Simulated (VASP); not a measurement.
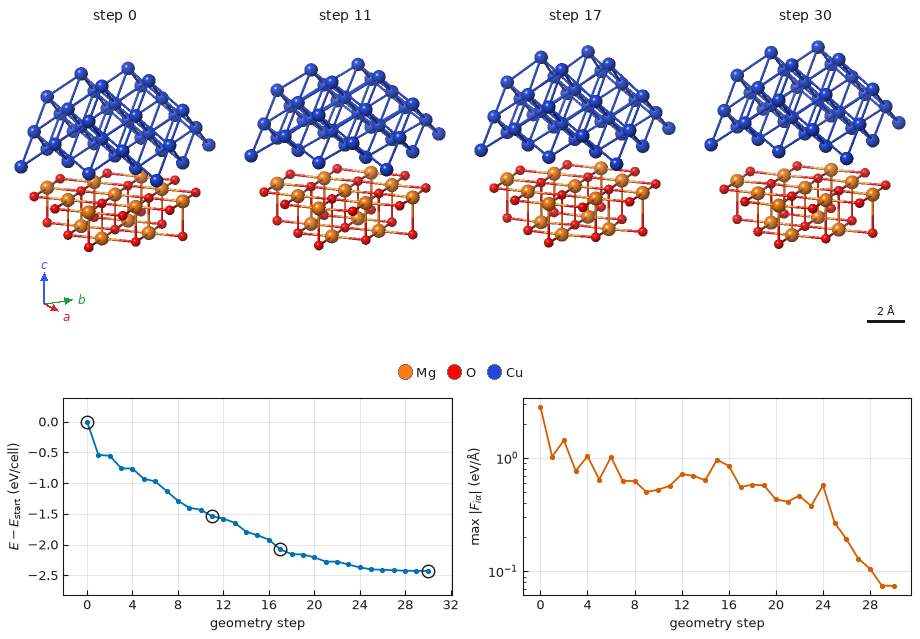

Frames of a relaxation of a slab of composition MgCu2O, marked on the history of the run. Style: ball-and-stick. Shown: the atoms within 5.8 Å of the atom that moves most (axes of the 2 × 2 repeat of the cell, outlined in the plane, without the vacuum), slightly off an axis.

The run lets the atoms move in a fixed cell.

All numbers below come from Kohn-Sham DFT of a periodic cell, PBE, VASP PAW PBE potentials, recommended in VASP 6.6.1.

Input file:
```
PREC = Accurate
ENCUT = 520
EDIFF = 1E-7
ISMEAR = 1
SIGMA = 0.2
LREAL = F
LASPH = T
NELM = 100
ALGO = Normal
ISIF = 2
LWAVE = F
LCHARG = F
GGA = PE
IBRION = 2
NSW = 60
EDIFFG = -0.005
KPAR = 8
```

Command:
```bash
cat potpaw_PBE.64/Mg/POTCAR potpaw_PBE.64/O/POTCAR potpaw_PBE.64/Cu/POTCAR > POTCAR
mpirun -np 8 vasp_std > vasp.out
```

> What happens along the run?

The run was cut off at its time limit before the relaxation converged, so the last structure is only a point on the way. Over 30 geometry steps the energy falls by 2.429 eV per cell of the calculation. The largest force component goes from 2.8 to 0.074 eV/Å. The largest moves, 1.26 Å, are those of Cu atoms. Largest moves by element: Cu 1.26 Å, O 0.41 Å, Mg 0.39 Å. The lattice vectors keep their values. Some distances before and after: Cu–Mg 2.200 → 3.079 Å, Mg–O 1.999 → 2.219 Å, Mg–O 1.999 → 2.197 Å, Cu–Cu 2.497 → 2.464 Å. Among the angles between lasting bonds that change: Cu–Cu–Cu 106.4° → 108.5°. From step 0 to 11: Cu atoms move most (0.63 Å), energy −1.540 eV per cell of the calculation. From step 11 to 17: Cu atoms move most (0.77 Å), energy −0.534 eV per cell of the calculation. From step 17 to 30: Cu atoms move most (0.39 Å), energy −0.354 eV per cell of the calculation.

Cost: the PBE relaxation behind this (20 atoms in its input) was stopped at its time limit after 1.7 h of wall time on 8 MPI ranks of Intel Xeon 6975P-C (Granite Rapids). The host was shared, so the time is rough.
